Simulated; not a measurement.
# HfZr9Se20: gaps at several levels of theory

Aim: the gap, band edges and levels at named points of HfZr9Se20.

Computed with an electronic-structure code (DFT PBE+D3(BJ), scalar-relativistic, plane waves, PAW, unless a step's input says otherwise).

That is the level of the relaxation; later steps name their own.

### 1 Starting point

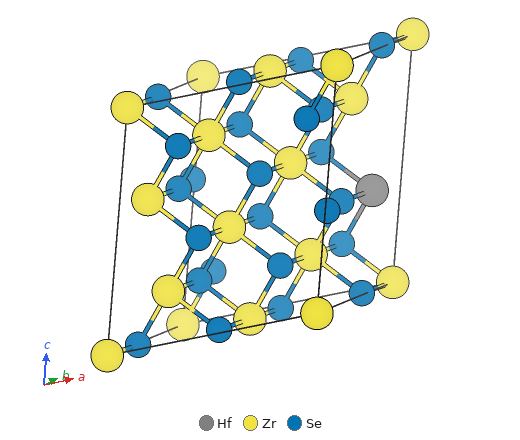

Start, viewed slightly off an axis; hafnium grey, zirconium yellow, selenium blue. Atoms on the faces are drawn again on the opposite ones.

Structure file:

```
Hf Zr Se
1.0
     0.00000   -6.57833    6.19200
     0.00000   -6.57833   -6.19200
     9.49500   -3.28916    0.00000
Hf Zr Se
1 9 20
Direct
  0.90000 0.90000 0.40000
  0.70000 0.70000 0.20000
  0.50000 0.50000 0.00000
  0.80000 0.80000 0.80000
  0.60000 0.60000 0.60000
  0.40000 0.40000 0.40000
  0.20000 0.20000 0.20000
  0.00000 0.00000 0.00000
  0.30000 0.30000 0.80000
  0.10000 0.10000 0.60000
  0.85833 0.60833 0.40000
  0.65833 0.40833 0.20000
  0.45833 0.20833 0.00000
  0.75833 0.50833 0.80000
  0.55833 0.30833 0.60000
  0.35833 0.10833 0.40000
  0.15833 0.90833 0.20000
  0.95833 0.70833 0.00000
  0.25833 0.00833 0.80000
  0.05833 0.80833 0.60000
  0.14167 0.39167 0.60000
  0.94167 0.19167 0.40000
  0.74167 0.99167 0.20000
  0.04167 0.29167 0.00000
  0.84167 0.09167 0.80000
  0.64167 0.89167 0.60000
  0.44167 0.69167 0.40000
  0.24167 0.49167 0.20000
  0.54167 0.79167 0.00000
  0.34167 0.59167 0.80000
```

### 2 Probe: one point at the start

input.yaml

```yaml
crystal:
  lattice:
    - [0.0, -6.57832897, 6.192]
    - [0.0, -6.57832897, -6.192]
    - [9.495, -3.28916448, 0.0]
  atoms:
    - { symbol: Hf, position: [0.9, 0.9, 0.4] }
    - { symbol: Zr, position: [0.7, 0.7, 0.2] }
    - { symbol: Zr, position: [0.5, 0.5, 0.0] }
    - { symbol: Zr, position: [0.8, 0.8, 0.8] }
    - { symbol: Zr, position: [0.6, 0.6, 0.6] }
    - { symbol: Zr, position: [0.4, 0.4, 0.4] }
    - { symbol: Zr, position: [0.2, 0.2, 0.2] }
    - { symbol: Zr, position: [0.0, 0.0, 0.0] }
    - { symbol: Zr, position: [0.3, 0.3, 0.8] }
    - { symbol: Zr, position: [0.1, 0.1, 0.6] }
    - { symbol: Se, position: [0.85833333, 0.60833333, 0.4] }
    - { symbol: Se, position: [0.65833333, 0.40833333, 0.2] }
    - { symbol: Se, position: [0.45833333, 0.20833333, 1.0] }
    - { symbol: Se, position: [0.75833333, 0.50833333, 0.8] }
    - { symbol: Se, position: [0.55833333, 0.30833333, 0.6] }
    - { symbol: Se, position: [0.35833333, 0.10833333, 0.4] }
    - { symbol: Se, position: [0.15833333, 0.90833333, 0.2] }
    - { symbol: Se, position: [0.95833333, 0.70833333, 1.0] }
    - { symbol: Se, position: [0.25833333, 0.00833333, 0.8] }
    - { symbol: Se, position: [0.05833333, 0.80833333, 0.6] }
    - { symbol: Se, position: [0.14166667, 0.39166667, 0.6] }
    - { symbol: Se, position: [0.94166667, 0.19166667, 0.4] }
    - { symbol: Se, position: [0.74166667, 0.99166667, 0.2] }
    - { symbol: Se, position: [0.04166667, 0.29166667, 0.0] }
    - { symbol: Se, position: [0.84166667, 0.09166667, 0.8] }
    - { symbol: Se, position: [0.64166667, 0.89166667, 0.6] }
    - { symbol: Se, position: [0.44166667, 0.69166667, 0.4] }
    - { symbol: Se, position: [0.24166667, 0.49166667, 0.2] }
    - { symbol: Se, position: [0.54166667, 0.79166667, 0.0] }
    - { symbol: Se, position: [0.34166667, 0.59166667, 0.8] }
basis:
  ecutwfc: 420
kpoints:
  mp_grid: { grid: [2, 2, 2] }
hamiltonian:
  xc: pbe
  dispersion: d3bj
scf:
  occupations: { method: gaussian, width: 0.1 }
output:
  forces: true
  stress: true
  eigenvalues: true
```

Run with:

```bash
dft run input.yaml --threads 8 --pin off --max-ram 22528MiB --backend cpu --events-out ev --progress --plain --runs-dir out
```

Output (excerpt; [...] marks lines left out):

```text
[...]
SCF converged after 8 iterations
Free energy (F): -162809.166608 eV
[...]
E sigma→0 (E₀):  -162809.166298 eV
Entropy (-TS):   -0.000620 eV (-0.021 meV/atom)
Fermi energy:    9.042332 eV
[...]
--- Forces (eV/Å), atoms counted from 1 ---
  atom   1  Hf     0.00000000     0.00000000     0.00000000
  atom   2  Zr    -0.00811540     0.02360776    -0.00077960
  atom   3  Zr     0.00069190    -0.00050998     0.00377916
  atom   4  Zr     0.02303595    -0.00004702     0.00251687
  atom   5  Zr     0.01055005     0.02278748    -0.00084369
  atom   6  Zr     0.00000000     0.00000000     0.00000000
  atom   7  Zr    -0.01055005    -0.02278748     0.00084369
  atom   8  Zr    -0.02303595     0.00004702    -0.00251687
[...]
--- Stress (GPa, compression-positive) ---
       -1.305570       0.027840       0.029114
        0.027840      -1.190183       0.050235
        0.029114       0.050235       0.571277
  P = ⅓ Tr σ = -0.6415 GPa (-6.415 kbar)
--- Band table (eV; the first three rows and the last of 8) ---
[...]
```

It took 11 s on 8 threads of Intel Xeon Platinum 8488C (Sapphire Rapids), shared host; peak memory 6.8 GiB.

From the probe: pressure -0.6 GPa, largest force 0.29 eV/Å, gap on this mesh 0.39 eV. The gap decides the next run's mesh: 4×4×4 points and a smearing of 0.02 eV.

(Part 1 of 3 ends here.)
